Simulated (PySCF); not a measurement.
**C$_{5}$H$_{7}$ClO$_{3}$Si (SMILES O=C1OC=C([SiH2]CCl)CO1): density, localisation and related maps**

Input

```
{"job": {"kind": "nmr", "xc": "PBE0", "basis": "pcSseg-1"}, "charge": 0, "multiplicity": 1}
O      4.173237     0.176647    -0.615887
C      3.004437     0.145468    -0.392239
O      2.439951     1.113723     0.371296
C      1.166632     0.943100     0.848853
C      0.308701     0.056552     0.359134
Si    -1.420395    -0.215132     1.043366
C     -2.674210     0.271831    -0.319865
Cl    -2.464769    -0.828508    -1.714352
C      0.807444    -0.761542    -0.793906
O      2.236117    -0.838821    -0.840382
H      0.965150     1.612370     1.670002
H     -1.602532    -1.634440     1.348649
H     -1.628708     0.657856     2.198871
H     -2.529927     1.282202    -0.696103
H     -3.706891     0.168692     0.002659
H      0.465170    -1.797645    -0.734595
H      0.453595    -0.340323    -1.745413
```

Launched as:

```sh
OMP_NUM_THREADS=1 python probes_run.py task.json out
```

Geometry: GFN2-xTB.

These are results of PBE0/pcSseg-1, SCF density, gas phase, non-relativistic (PySCF 2.14.0), not measurements.

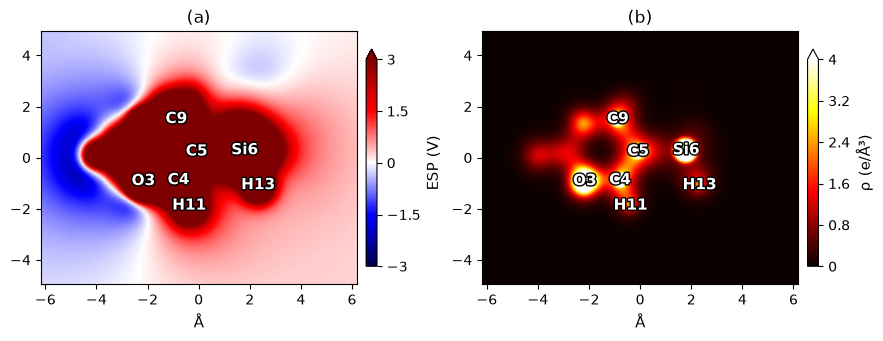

Figure 1. (a) electrostatic potential; (b) total electron density on the plane of atoms C4, C5 and Si6.

> Read the bonding off the picture.

The section cuts through O, C, Si and H sites.
C–C (1.33 Å): ρ at the midpoint is about 2.3 e/Å³.
C–Si (1.88 Å): ρ is about 0.92 e/Å³ halfway.
C–H (1.08 Å): the density is about 2.1 e/Å³ at the midpoint.
C–O (1.37 Å): the density is about 2.2 e/Å³ at the midpoint, with its minimum of 1.9 e/Å³ about 0.5 Å from C.
In this plane, outside the dense part of the molecule, the potential is most negative (−2.0 V) near O1, which lies off the plane.

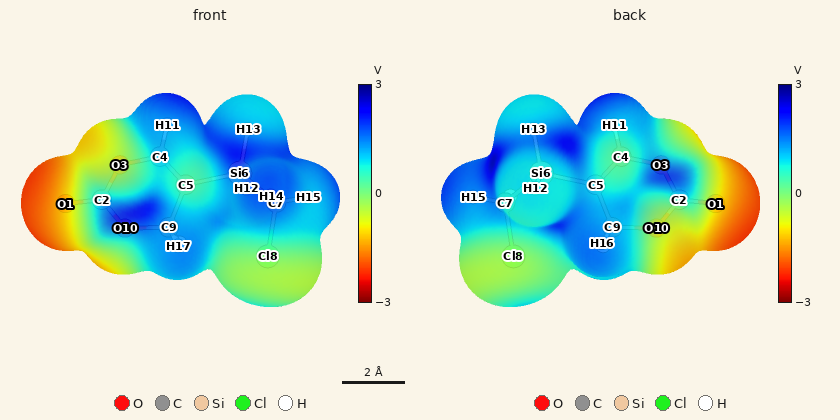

Figure 2. The molecular electrostatic potential painted on the density surface at 0.004 e/bohr³, seen from the front and from behind; the colour scale runs from red (negative) to blue (positive).

> Describe the electrostatic potential map.

The most negative region (about −2.1 V) lies over O1, the most positive (about +2.4 V) over Si6. Cl8 shows a σ-hole: about +0.9 V at the tip opposite its bond, against about +0.1 V on its flanks. O1 is a likely acceptor of a hydrogen bond.

> What dipole moment does the calculation give?

Its dipole moment is 5.92 D.

Run time: the PBE0/pcSseg-1 NMR shielding run behind this (17 atoms in its input) took 54 s of wall time on one thread of Arm Neoverse V1, with a peak memory of 0.94 GiB. The host was shared with other jobs, which can slow a run.
